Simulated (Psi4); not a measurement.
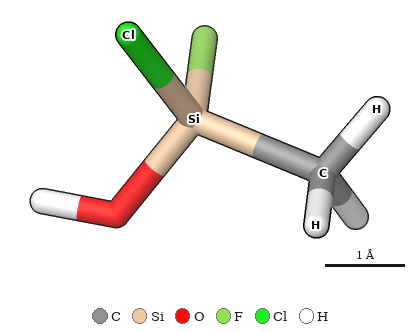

Fig. 1: The structure as given in the input (stick view, seen at a tilt).

Property calculation of CH4ClFOSi

- system: CH4ClFOSi
- method: B3LYP/6-311+G**, RKS (Psi4 1.11)

The geometry comes from this level: PBE0-D4/def2-TZVP.

**What the program printed**
```
Psi4 1.11 release

   => Loading Basis Set <=

    Name: 6-311+G**
    Role: ORBITAL
    Keyword: BASIS

         ---------------------------------------------------------
                                   SCF
                              RKS Reference
                        1 Threads,   1525 MiB Core
         ---------------------------------------------------------

  ==> Geometry <==

    Molecular point group: c1
    Full point group: C1

    Geometry (in Angstrom), charge = 0, multiplicity = 1:

       Center              X                  Y                   Z               Mass
    ------------   -----------------  -----------------  -----------------  -----------------
         C           -1.754270783082    -0.757425020602     0.680973700026    12.000000000000
         SI          -0.050570783082    -0.360425020602     0.130773700026    27.976926534650
         O            0.436229216918    -1.465425020602    -0.953726299974    15.994914619570
         F            0.941429216918    -0.348525020602     1.374973700026    18.998403162730
         CL           0.077529216918     1.518674979398    -0.676326299974    34.968852682000
         H           -2.445470783082    -0.720725020602    -0.162726299974     1.007825032230
         H           -2.088170783082    -0.044125020602     1.436473700026     1.007825032230
         H           -1.783670783082    -1.761125020602     1.111173700026     1.007825032230
         H            1.248829216918    -1.316825020602    -1.439826299974     1.007825032230

  Running in c1 symmetry.

  Rotational constants: A =      0.12403  B =      0.07955  C =      0.07694 [cm^-1]
  Rotational constants: A =   3718.19502  B =   2384.84104  C =   2306.69247 [MHz]
  Nuclear repulsion =  314.042008039102086

  Charge       = 0
  Multiplicity = 1
  Electrons    = 58
  Nalpha       = 29
  Nbeta        = 29

  ==> Algorithm <==

  SCF Algorithm Type is PK.
  DIIS enabled.
  MOM disabled.
  Fractional occupation disabled.
  Guess Type is SAD.
  Energy threshold   = 1.00e-06
  Density threshold  = 1.00e-06
  Integral threshold = 1.00e-12

  ==> Primary Basis <==

  Basis Set: 6-311+G**
    Blend: 6-311+G**
    Number of shells: 74
    Number of basis functions: 150
    Number of Cartesian functions: 155
    Spherical Harmonics?: true
    Max angular momentum: 2

  ==> DFT Potential <==

   => LibXC <=

    Version 7.1.2

   => Composite Functional: B3LYP <=

    B3LYP Hyb-GGA Exchange-Correlation Functional

    Deriv               =              1
    GGA                 =           TRUE
    Meta                =          FALSE

    Exchange Hybrid     =           TRUE
    MP2 Hybrid          =          FALSE

   => Exchange Functionals <=

    0.0800   Slater exchange
    0.7200         Becke 88

   => Exact (HF) Exchange <=

    0.2000               HF

   => Correlation Functionals <=

    0.1900   Vosko, Wilk & Nusair (VWN5_RPA)
    0.8100   Lee, Yang & Parr

   => LibXC Density Thresholds  <==

    XC_HYB_GGA_XC_B3LYP:  1.00E-15

   => Molecular Quadrature <=

    Radial Scheme          =       TREUTLER
    Pruning Scheme         =           NONE
    Nuclear Scheme         =       TREUTLER

    Blocking Scheme        =         OCTREE
    BS radius alpha        =              1
    Pruning alpha          =              1
    Radial Points          =             99
    Spherical Points       =            590
    Total Points           =         501274
    Total Blocks           =           3549
    Max Points             =            256
    Max Functions          =            143
    Weights Tolerance      =       1.00E-15

  ==> Integral Setup <==

  Using integral reordering PK algorithm.
  Sizing the integral batches needed.
  Building batch lookup table.
   Calculation information:
      Number of atoms:                   9
      Number of AO shells:              74
      Number of primitives:            132
      Number of atomic orbitals:       155
      Number of basis functions:       150

      Integral cutoff                 1.00e-12
      Number of threads:                 1

	Batch   1 pq = [       0,   11325] index = [             0,64133475] size =     64133475
  Task number: 3
  Buffer size: 30375000
  Buffer per thread: 2
  We computed 3329391 shell quartets total.
  Whereas there are 3851700 unique shell quartets.

  ==> DiskJK: Disk-Based J/K Matrices <==

    J tasked:                  Yes
    K tasked:                  Yes
    wK tasked:                  No
    Memory [MiB]:             1029
    Schwarz Cutoff:          1E-12

  Cached 7.2% of DFT collocation blocks in 0.104 [GiB].

  Minimum eigenvalue in the overlap matrix is 5.4530384505E-04.
  Reciprocal condition number of the overlap matrix is 6.1698136748E-05.
    Using symmetric orthogonalization.

  ==> Pre-Iterations <==

  SCF Guess: Superposition of Atomic Densities via on-the-fly atomic UHF (no occupation information).

   -------------------------
    Irrep   Nso     Nmo
   -------------------------
     A        150     150
   -------------------------
    Total     150     150
   -------------------------

  ==> Iterations <==

                        Total Energy        Delta E     RMS |[F,P]|

   @RKS iter SAD:  -965.02697504257037   -9.65027e+02   0.00000e+00
   @RKS iter   1:  -965.08257609884834   -5.56011e-02   7.58591e-03 DIIS/ADIIS
   @RKS iter   2:  -964.55435431941555    5.28222e-01   1.03308e-02 DIIS/ADIIS
   @RKS iter   3:  -965.55493906154766   -1.00058e+00   1.71494e-03 DIIS/ADIIS
   @RKS iter   4:  -965.57684418710483   -2.19051e-02   5.96820e-04 DIIS/ADIIS
   @RKS iter   5:  -965.57996762225014   -3.12344e-03   1.37152e-04 DIIS/ADIIS
   @RKS iter   6:  -965.58008628618177   -1.18664e-04   5.31277e-05 DIIS
   @RKS iter   7:  -965.58010584598321   -1.95598e-05   1.13818e-05 DIIS
   @RKS iter   8:  -965.58010676698291   -9.21000e-07   3.32155e-06 DIIS
   @RKS iter   9:  -965.58010686381033   -9.68274e-08   6.14233e-07 DIIS
  Energy and wave function converged.

  ==> Post-Iterations <==

   Electrons on quadrature grid:
      Ntotal   =   58.0000007356 ; deviation = 7.356e-07

    Orbital Energies [Eh]
    ---------------------

    Doubly Occupied:

       1A   -101.551903     2A    -66.189557     3A    -24.681261
       4A    -19.153095     5A    -10.176103     6A     -9.468010
       7A     -7.229808     8A     -7.224065     9A     -7.223867
      10A     -5.356349    11A     -3.716513    12A     -3.715821
      13A     -3.712362    14A     -1.208563    15A     -1.042489
      16A     -0.841826    17A     -0.728745    18A     -0.590549
      19A     -0.531334    20A     -0.476211    21A     -0.467778
      22A     -0.442717    23A     -0.428227    24A     -0.425676
      25A     -0.396897    26A     -0.372894    27A     -0.364020
      28A     -0.337357    29A     -0.334683

    Virtual:

      30A     -0.020117    31A      0.007630    32A      0.027045
      33A      0.033133    34A      0.045467    35A      0.053155
      36A      0.061827    37A      0.071852    38A      0.078964
      39A      0.089621    40A      0.096755    41A      0.100878
      42A      0.105858    43A      0.110569    44A      0.130351
      45A      0.133262    46A      0.136058    47A      0.159560
      48A      0.177264    49A      0.213795    50A      0.222992
      51A      0.249205    52A      0.259073    53A      0.277969
      54A      0.286751    55A      0.300507    56A      0.305324
      57A      0.318694    58A      0.334908    59A      0.348857
      60A      0.399491    61A      0.416344    62A      0.419438
      63A      0.444918    64A      0.472636    65A      0.487985
      66A      0.492391    67A      0.522873    68A      0.590281
      69A      0.606354    70A      0.616103    71A      0.627361
      72A      0.650141    73A      0.708399    74A      0.711361
      75A      0.815728    76A      0.872833    77A      0.874794
      78A      0.883769    79A      0.889962    80A      0.934044
      81A      0.949522    82A      0.962418    83A      1.029381
      84A      1.069524    85A      1.103143    86A      1.122388
      87A      1.169936    88A      1.238595    89A      1.283214
      90A      1.304846    91A      1.351699    92A      1.367950
      93A      1.406097    94A      1.419141    95A      1.432816
      96A      1.470024    97A      1.500398    98A      1.556816
      99A      1.559816   100A      1.674508   101A      1.703015
     102A      1.727383   103A      1.752380   104A      1.989321
     105A      2.014006   106A      2.036034   107A      2.176853
     108A      2.181402   109A      2.275381   110A      2.285815
     111A      2.394956   112A      2.431505   113A      2.482137
     114A      2.504162   115A      2.514494   116A      2.534871
     117A      2.563190   118A      2.820872   119A      2.880838
     120A      3.026325   121A      3.079322   122A      3.191433
     123A      3.348382   124A      3.722207   125A      3.728998
     126A      3.774048   127A      3.775138   128A      3.802154
     129A      3.838718   130A      3.854435   131A      4.163429
     132A      4.963820   133A      5.007186   134A      5.473081
     135A      5.742468   136A      6.332793   137A      6.335555
     138A      6.373178   139A      9.714626   140A     11.346045
     141A     11.437565   142A     11.453737   143A     23.917453
     144A     25.885705   145A     25.915273   146A     26.271798
     147A     49.861573   148A     66.788964   149A    141.145046
     150A    215.710479

    Final Occupation by Irrep:
              A
    DOCC [    29 ]
    NA   [    29 ]
    NB   [    29 ]

  @RKS Final Energy:  -965.58010686381033

   => Energetics <=

    Nuclear Repulsion Energy =            314.0420080391020861
    One-Electron Energy =               -1959.0911974037007894
    Two-Electron Energy =                 740.2614637958416779
    DFT Exchange-Correlation Energy =     -60.7923812950532749
    Empirical Dispersion Energy =           0.0000000000000000
    VV10 Nonlocal Energy =                  0.0000000000000000
    Total Energy =                       -965.5801068638103288

Computation Completed

Properties will be evaluated at   0.000000,   0.000000,   0.000000 [a0]

Properties computed using the SCF density matrix

 Multipole Moments:

 ------------------------------------------------------------------------------------
     Multipole            Electronic (a.u.)      Nuclear  (a.u.)        Total (a.u.)
 ------------------------------------------------------------------------------------

 L = 1.  Multiply by 2.5417464519 to convert [e a0] to [Debye]
 Dipole X            :          5.4459501           -5.7096288           -0.2636787
 Dipole Y            :          4.3707030           -4.6788697           -0.3081667
 Dipole Z            :         -0.4427679            0.2063101           -0.2364578
 Magnitude           :                                                    0.4694736

 ------------------------------------------------------------------------------------

	total time  =         39 seconds =       0.65 minutes

Properties will be evaluated at   0.000000,   0.000000,   0.000000 [a0]
OEProp: No title given, name of density matrix used for the following properties is 'SCF density'

 Multipole Moments:

 ------------------------------------------------------------------------------------
     Multipole            Electronic (a.u.)      Nuclear  (a.u.)        Total (a.u.)
 ------------------------------------------------------------------------------------

 L = 1.  Multiply by 2.5417464519 to convert [e a0] to [Debye]
 Dipole X            :          5.4459501           -5.7096288           -0.2636787
 Dipole Y            :          4.3707030           -4.6788697           -0.3081667
 Dipole Z            :         -0.4427679            0.2063101           -0.2364578
 Magnitude           :                                                    0.4694736

 L = 2.  Multiply by 1.3450342976 to convert [e a0^2] to [Debye ang]
 Quadrupole XX       :       -183.8890754          154.2114045          -29.6776710
 Quadrupole XY       :        -20.1175030           19.6890430           -0.4284600
 Quadrupole XZ       :         18.6292878          -22.1826110           -3.5533232
 Quadrupole YY       :       -277.5552691          243.1865426          -34.3687265
 Quadrupole YZ       :         51.6058550          -51.2613979            0.3444571
 Quadrupole ZZ       :       -177.1155115          144.5829068          -32.5326047
 Traceless XX        :         28.9642099          -26.4488801            2.5153298
 Traceless YY        :        -64.7019837           62.5262580           -2.1757258
 Traceless ZZ        :         35.7377738          -36.0773778           -0.3396040

 ------------------------------------------------------------------------------------
  Mulliken Charges: (a.u.)
   Center  Symbol    Alpha    Beta     Spin     Total
       1     C     3.38248  3.38248  0.00000 -0.76495
       2    SI     6.51719  6.51719  0.00000  0.96563
       3     O     4.26827  4.26827  0.00000 -0.53654
       4     F     4.64303  4.64303  0.00000 -0.28606
       5    CL     8.61299  8.61299  0.00000 -0.22598
       6     H     0.40808  0.40808  0.00000  0.18384
       7     H     0.41027  0.41027  0.00000  0.17946
       8     H     0.40838  0.40838  0.00000  0.18324
       9     H     0.34932  0.34932  0.00000  0.30137

   Total alpha = 29.00000, Total beta = 29.00000, Total charge =  0.00000

  Lowdin Charges: (a.u.)
   Center  Symbol    Alpha    Beta     Spin     Total
       1     C     3.16306  3.16306  0.00000 -0.32612
       2    SI     6.57868  6.57868  0.00000  0.84264
       3     O     4.18936  4.18936  0.00000 -0.37871
       4     F     4.69328  4.69328  0.00000 -0.38656
       5    CL     8.54474  8.54474  0.00000 -0.08948
       6     H     0.46312  0.46312  0.00000  0.07375
       7     H     0.46394  0.46394  0.00000  0.07212
       8     H     0.46263  0.46263  0.00000  0.07474
       9     H     0.44119  0.44119  0.00000  0.11761

  Total alpha = 29.00000, Total beta = 29.00000, Total charge =  0.00000

    Psi4 run time: 0:00:38.67
```

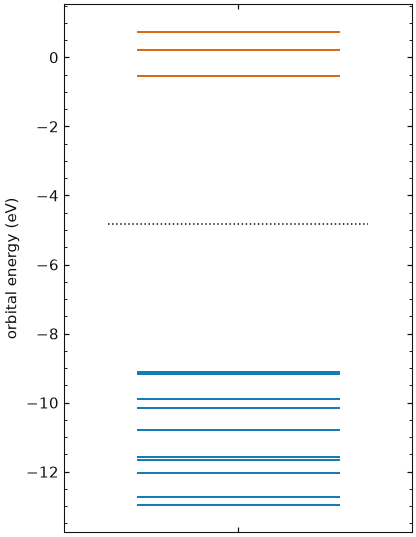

Fig. 2: Orbital energies near the frontier; the dotted line parts filled from empty levels, and levels within 0.02 eV of each other stand side by side. Highest filled −9.11 eV, lowest empty −0.55 eV, 8.56 eV apart.

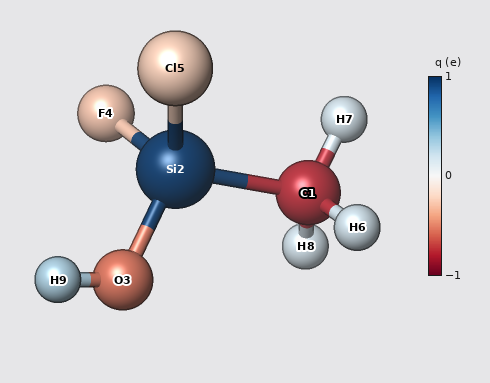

Fig. 3: Mulliken charges, as the colour of each atom (ball-and-stick view, seen at a tilt; atoms are numbered from 1 in the order of the input; Mulliken charges depend strongly on the basis). By element: C −0.76, Si +0.97, O −0.54, F −0.29, Cl −0.23 and H +0.18 to +0.30 e.

This output came from the following input.

**The input (job.in)**
```
memory 1600 mb

molecule system {
  0 1
  C     -1.142400    -0.178600     0.512200
  Si     0.561300     0.218400    -0.038000
  O      1.048100    -0.886600    -1.122500
  F      1.553300     0.230300     1.206200
  Cl     0.689400     2.097500    -0.845100
  H     -1.833600    -0.141900    -0.331500
  H     -1.476300     0.534700     1.267700
  H     -1.171800    -1.182300     0.942400
  H      1.860700    -0.738000    -1.608600
  symmetry c1
}

set {
  reference rks
  puream true
  scf_type pk
  dft_radial_points 99
  dft_spherical_points 590
}

E, wfn = energy("b3lyp/6-311+G**", return_wfn=True)
oeprop(wfn, "DIPOLE", "QUADRUPOLE", "MULLIKEN_CHARGES", "LOWDIN_CHARGES")
```

Launch command:
```bash
psi4 job.in job.out -n 1
```

**Summary**

| quantity | value |
| --- | --- |
| outcome | converged |
| total energy | −965.580107 hartree |
| basis functions | 150 |
| HOMO | −9.11 eV |
| LUMO | −0.55 eV |
| dipole moment | 1.19 D |
| hardware | 1 thread of AMD EPYC (Zen 3), 24 GiB of memory available, shared host |
| wall time | 40 s |
| peak memory | 1.2 GiB |
